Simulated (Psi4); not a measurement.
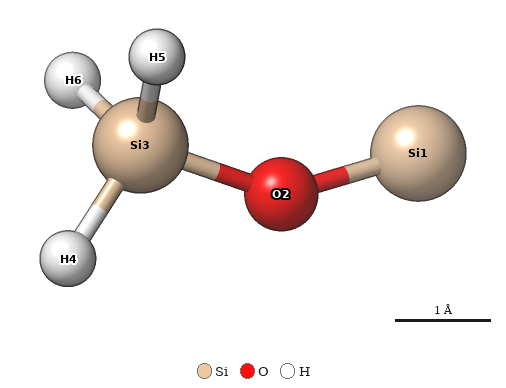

Fig. 1: The structure as given in the input (ball-and-stick view, seen at an oblique angle; atoms are numbered from 1 in the order of the input). Bond lengths as drawn: H–Si 1.48 Å and O–Si 1.63 to 1.66 Å.

# Run report: Si2H3O, single-point calculation

Si2H3O, multiplicity 2, computed with MP2/def2-TZVP, UHF (Psi4 1.11).

### Input file (run.py)
```python
import psi4

psi4.set_memory(1600000000)
psi4.set_num_threads(1)
psi4.set_output_file('h3osi2.out', False)

m = psi4.geometry("""
0 2
Si    -0.428700    -2.165500     0.441500
O     -0.538300    -0.736500    -0.334600
Si    -0.025600     0.837100    -0.406700
H     -0.705100     1.480700    -1.555500
H     -0.385700     1.537800     0.850000
H      1.444000     0.875800    -0.603300
symmetry c1
""")

options = {'reference': 'uhf', 'num_frozen_docc': 11}
psi4.set_options(options)

result = psi4.energy('mp2/def2-TZVP')
print(f'mp2/def2-TZVP energy: {result:.10f} Eh')
```

Launched with:
```bash
python run.py
```

### What the program printed
```
Psi4 1.11 release

    SCF Algorithm Type (re)set to DF.

   => Loading Basis Set <=

    Name: DEF2-TZVP
    Role: ORBITAL
    Keyword: BASIS

         ---------------------------------------------------------
                                   SCF
                              UHF Reference
                        1 Threads,   1525 MiB Core
         ---------------------------------------------------------

  ==> Geometry <==

    Molecular point group: c1
    Full point group: C1

    Geometry (in Angstrom), charge = 0, multiplicity = 2:

       Center              X                  Y                   Z               Mass
    ------------   -----------------  -----------------  -----------------  -----------------
         SI          -0.149076292824    -1.565010683818     0.517492695147    27.976926534650
         O           -0.258676292824    -0.136010683818    -0.258607304853    15.994914619570
         SI           0.254023707176     1.437589316182    -0.330707304853    27.976926534650
         H           -0.425476292824     2.081189316182    -1.479507304853     1.007825032230
         H           -0.106076292824     2.138289316182     0.925992695147     1.007825032230
         H            1.723623707176     1.476289316182    -0.527307304853     1.007825032230

  Running in c1 symmetry.

  Rotational constants: A =      1.93862  B =      0.10965  C =      0.10772 [cm^-1]
  Rotational constants: A =  58118.25402  B =   3287.20878  C =   3229.41378 [MHz]
  Nuclear repulsion =  131.474667280444066

  Charge       = 0
  Multiplicity = 2
  Electrons    = 39
  Nalpha       = 20
  Nbeta        = 19

  ==> Algorithm <==

  SCF Algorithm Type is DF.
  DIIS enabled.
  MOM disabled.
  Fractional occupation disabled.
  Guess Type is SAD.
  Energy threshold   = 1.00e-08
  Density threshold  = 1.00e-08
  Integral threshold = 1.00e-12

  ==> Primary Basis <==

  Basis Set: DEF2-TZVP
    Blend: DEF2-TZVP
    Number of shells: 49
    Number of basis functions: 123
    Number of Cartesian functions: 138
    Spherical Harmonics?: true
    Max angular momentum: 3

   => Loading Basis Set <=

    Name: (DEF2-TZVP AUX)
    Role: JKFIT
    Keyword: DF_BASIS_SCF

  ==> Integral Setup <==

  DFHelper Memory: AOs need 0.047 GiB; user supplied 1.118 GiB.
  SCF_SUBTYPE=INCORE selected. In-core MEM_DF algorithm will be used.
  Using in-core AOs.

  ==> MemDFJK: Density-Fitted J/K Matrices <==

    J tasked:                   Yes
    K tasked:                   Yes
    wK tasked:                   No
    Memory [MiB]:              1144
    Algorithm:                 Core
    Schwarz Cutoff:           1E-12
    Mask sparsity (%):       2.0887
    Fitting Condition:        1E-10

   => Auxiliary Basis Set <=

  Basis Set: (DEF2-TZVP AUX)
    Blend: DEF2-UNIVERSAL-JKFIT
    Number of shells: 119
    Number of basis functions: 387
    Number of Cartesian functions: 463
    Spherical Harmonics?: true
    Max angular momentum: 4

  Minimum eigenvalue in the overlap matrix is 2.1122678294E-03.
  Reciprocal condition number of the overlap matrix is 3.8309472202E-04.
    Using symmetric orthogonalization.

  ==> Pre-Iterations <==

  SCF Guess: Superposition of Atomic Densities via on-the-fly atomic UHF (no occupation information).

   -------------------------
    Irrep   Nso     Nmo
   -------------------------
     A        123     123
   -------------------------
    Total     123     123
   -------------------------

  ==> Iterations <==

                           Total Energy        Delta E     RMS |[F,P]|

   @DF-UHF iter SAD:  -653.55819598022902   -6.53558e+02   0.00000e+00
   @DF-UHF iter   1:  -654.45483207896962   -8.96636e-01   3.93684e-03 DIIS/ADIIS
   @DF-UHF iter   2:  -654.51167695477318   -5.68449e-02   2.79778e-03 DIIS/ADIIS
   @DF-UHF iter   3:  -654.55365508830721   -4.19781e-02   3.92385e-04 DIIS/ADIIS
   @DF-UHF iter   4:  -654.55569166795135   -2.03658e-03   1.04973e-04 DIIS/ADIIS
   @DF-UHF iter   5:  -654.55598263767479   -2.90970e-04   3.98492e-05 DIIS
   @DF-UHF iter   6:  -654.55605035137137   -6.77137e-05   1.45754e-05 DIIS
   @DF-UHF iter   7:  -654.55606167583562   -1.13245e-05   5.72460e-06 DIIS
   @DF-UHF iter   8:  -654.55606351957408   -1.84374e-06   1.88864e-06 DIIS
   @DF-UHF iter   9:  -654.55606369723807   -1.77664e-07   6.54257e-07 DIIS
   @DF-UHF iter  10:  -654.55606371596468   -1.87266e-08   2.39604e-07 DIIS
   @DF-UHF iter  11:  -654.55606371835802   -2.39334e-09   9.85206e-08 DIIS
   @DF-UHF iter  12:  -654.55606371885153   -4.93515e-10   3.71640e-08 DIIS
   @DF-UHF iter  13:  -654.55606371892873   -7.71934e-11   1.78952e-08 DIIS
   @DF-UHF iter  14:  -654.55606371894817   -1.94404e-11   8.28869e-09 DIIS
  Energy and wave function converged.

  ==> Post-Iterations <==

   @Spin Contamination Metric:   2.601594335E-02
   @S^2 Expected:                7.500000000E-01
   @S^2 Observed:                7.760159433E-01
   @S   Expected:                5.000000000E-01
   @S   Observed:                5.000000000E-01

    Orbital Energies [Eh]
    ---------------------

    Alpha Occupied:

       1A    -68.808311     2A    -68.804134     3A    -20.572959
       4A     -6.153060     5A     -6.149804     6A     -4.263016
       7A     -4.256937     8A     -4.256261     9A     -4.256250
      10A     -4.253302    11A     -4.252815    12A     -1.351971
      13A     -0.790633    14A     -0.655707    15A     -0.598010
      16A     -0.578718    17A     -0.484990    18A     -0.474129
      19A     -0.461368    20A     -0.260587

    Alpha Virtual:

      21A      0.032667    22A      0.104203    23A      0.152484
      24A      0.163359    25A      0.165436    26A      0.180429
      27A      0.270290    28A      0.271057    29A      0.279524
      30A      0.306545    31A      0.309532    32A      0.332659
      33A      0.340618    34A      0.372904    35A      0.382307
      36A      0.393187    37A      0.398874    38A      0.409197
      39A      0.443424    40A      0.469777    41A      0.505471
      42A      0.513607    43A      0.575575    44A      0.648236
      45A      0.707081    46A      0.726859    47A      0.793330
      48A      0.818886    49A      0.844771    50A      0.922369
      51A      0.981931    52A      1.100998    53A      1.123306
      54A      1.125382    55A      1.156275    56A      1.175463
      57A      1.175779    58A      1.182836    59A      1.195584
      60A      1.196194    61A      1.203915    62A      1.206719
      63A      1.227796    64A      1.237341    65A      1.267843
      66A      1.280664    67A      1.294670    68A      1.341524
      69A      1.355742    70A      1.421421    71A      1.438124
      72A      1.470925    73A      1.503660    74A      1.535095
      75A      1.560613    76A      1.592704    77A      1.624507
      78A      1.625060    79A      1.672367    80A      1.789202
      81A      1.915262    82A      2.008116    83A      2.048474
      84A      2.126069    85A      2.129051    86A      2.252084
      87A      2.252900    88A      2.318652    89A      2.328445
      90A      2.456522    91A      2.494879    92A      2.589086
      93A      2.680393    94A      2.681861    95A      2.784380
      96A      2.971428    97A      3.141521    98A      3.150469
      99A      3.195418   100A      3.229948   101A      3.780796
     102A      3.935327   103A      5.560413   104A      5.564105
     105A      5.619837   106A      5.627930   107A      5.744098
     108A      5.761793   109A      5.830931   110A      6.614455
     111A      6.630043   112A      6.744111   113A      6.756911
     114A      6.897566   115A      6.901334   116A      7.015175
     117A      7.144871   118A      7.188688   119A      7.320385
     120A      7.573575   121A     10.980194   122A     11.667205
     123A     45.176914

    Beta Occupied:

       1A    -68.804051     2A    -68.803308     3A    -20.569438
       4A     -6.149658     5A     -6.147433     6A     -4.256796
       7A     -4.256198     8A     -4.256132     9A     -4.251410
      10A     -4.250634    11A     -4.237926    12A     -1.342248
      13A     -0.781123    14A     -0.644631    15A     -0.577409
      16A     -0.573459    17A     -0.475692    18A     -0.473781
      19A     -0.406300

    Beta Virtual:

      20A      0.042953    21A      0.083818    22A      0.108218
      23A      0.158796    24A      0.165550    25A      0.170131
      26A      0.184854    27A      0.273079    28A      0.275302
      29A      0.294880    30A      0.314661    31A      0.342832
      32A      0.366859    33A      0.369864    34A      0.392656
      35A      0.393277    36A      0.405133    37A      0.413259
      38A      0.434389    39A      0.451187    40A      0.478141
      41A      0.506207    42A      0.532567    43A      0.580770
      44A      0.660411    45A      0.710282    46A      0.729117
      47A      0.799460    48A      0.819587    49A      0.848835
      50A      0.926752    51A      0.989090    52A      1.101428
      53A      1.124173    54A      1.134276    55A      1.165756
      56A      1.182242    57A      1.186647    58A      1.203932
      59A      1.216280    60A      1.218654    61A      1.228269
      62A      1.229433    63A      1.235188    64A      1.248547
      65A      1.271780    66A      1.284992    67A      1.298440
      68A      1.345289    69A      1.368699    70A      1.422482
      71A      1.471710    72A      1.474770    73A      1.511391
      74A      1.538915    75A      1.562106    76A      1.598459
      77A      1.627174    78A      1.627249    79A      1.687595
      80A      1.792517    81A      1.916337    82A      2.013181
      83A      2.051074    84A      2.126376    85A      2.129058
      86A      2.252982    87A      2.253523    88A      2.318655
      89A      2.329401    90A      2.461510    91A      2.495443
      92A      2.589522    93A      2.680490    94A      2.684916
      95A      2.786113    96A      2.971774    97A      3.141535
      98A      3.150819    99A      3.196577   100A      3.240312
     101A      3.784750   102A      3.937681   103A      5.563280
     104A      5.566985   105A      5.622223   106A      5.630264
     107A      5.744881   108A      5.765225   109A      5.833024
     110A      6.616889   111A      6.652128   112A      6.744277
     113A      6.757282   114A      6.904034   115A      6.908023
     116A      7.017124   117A      7.147626   118A      7.190126
     119A      7.325525   120A      7.576678   121A     10.987639
     122A     11.667430   123A     45.178980

    Final Occupation by Irrep:
              A
    DOCC [    19 ]
    SOCC [     1 ]
    NA   [    20 ]
    NB   [    19 ]

  @DF-UHF Final Energy:  -654.55606371894817

   => Energetics <=

    Nuclear Repulsion Energy =            131.4746672804440664
    One-Electron Energy =               -1169.1208702269157129
    Two-Electron Energy =                 383.0901392275235366
    Total Energy =                       -654.5560637189481668

  UHF NO Occupations:
  HONO-2 :   18  A 1.9996646
  HONO-1 :   19  A 1.9873169
  HONO-0 :   20  A 1.0000000
  LUNO+0 :   21  A 0.0126831
  LUNO+1 :   22  A 0.0003354
  LUNO+2 :   23  A 0.0000357
  LUNO+3 :   24  A 0.0000165

Computation Completed

Properties will be evaluated at   0.000000,   0.000000,   0.000000 [a0]

Properties computed using the SCF density matrix

 Multipole Moments:

 ------------------------------------------------------------------------------------
     Multipole            Electronic (a.u.)      Nuclear  (a.u.)        Total (a.u.)
 ------------------------------------------------------------------------------------

 L = 1.  Multiply by 2.5417464519 to convert [e a0] to [Debye]
 Dipole X            :         -1.0016990            1.1185753            0.1168764
 Dipole Y            :         -4.9943996            5.3361771            0.3417775
 Dipole Z            :          1.0015413           -1.0104080           -0.0088667
 Magnitude           :                                                    0.3613178

 ------------------------------------------------------------------------------------

	total time  =          2 seconds =       0.03 minutes

  //>>>>>>>>>>>>>>>>>>>>>>>>>>>>>>>>>>>//
  //               DFMP2               //
  //<<<<<<<<<<<<<<<<<<<<<<<<<<<<<<<<<<<//

   => Loading Basis Set <=

    Name: (DEF2-TZVP AUX)
    Role: RIFIT
    Keyword: DF_BASIS_MP2

	 --------------------------------------------------------
	                          DF-MP2
	      2nd-Order Density-Fitted Moller-Plesset Theory
	              UMP2 Wavefunction,   1 Threads

	 --------------------------------------------------------

	 --------------------------------------------------------
	                 NBF =   123, NAUX =   347
	 --------------------------------------------------------
	   CLASS    FOCC     OCC    AOCC    AVIR     VIR    FVIR
	   ALPHA      11      20       9     103     103       0
	    BETA      11      19       8     104     104       0
	 --------------------------------------------------------

	-----------------------------------------------------------
	 ==================> DF-MP2 Energies <====================
	-----------------------------------------------------------
	 Reference Energy          =    -654.5560637189481668 [Eh]
	 Singles Energy            =      -0.0000000000000000 [Eh]
	 Same-Spin Energy          =      -0.0920739388036655 [Eh]
	 Opposite-Spin Energy      =      -0.3303051442913703 [Eh]
	 Correlation Energy        =      -0.4223790830950358 [Eh]
	 Total Energy              =    -654.9784428020432188 [Eh]
	-----------------------------------------------------------
	 ================> DF-SCS-MP2 Energies <==================
	-----------------------------------------------------------
	 SCS Same-Spin Scale       =       0.3333333333333333 [-]
	 SCS Opposite-Spin Scale   =       1.2000000000000000 [-]
	 SCS Same-Spin Energy      =      -0.0306913129345552 [Eh]
	 SCS Opposite-Spin Energy  =      -0.3963661731496443 [Eh]
	 SCS Correlation Energy    =      -0.4270574860841995 [Eh]
	 SCS Total Energy          =    -654.9831212050323757 [Eh]
	-----------------------------------------------------------

	total time  =          1 seconds =       0.02 minutes
```

### Standard output
```
mp2/def2-TZVP energy: -654.9784428020 Eh
```

### Key numbers

| quantity | value |
| --- | --- |
| outcome | converged |
| total energy | −654.978443 hartree |
| SCF energy | −654.556064 hartree |
| MP2 energy | −654.978443 hartree |
| correlation energy | −0.422379 hartree |
| basis functions | 123 |
| ⟨S²⟩ | 0.776 |
| hardware | 1 thread of Intel Xeon @ 2.50GHz (Skylake/Cascade Lake), 96 GiB of memory available, shared host |
| wall time | 3.9 s |
| peak memory | 0.24 GiB |
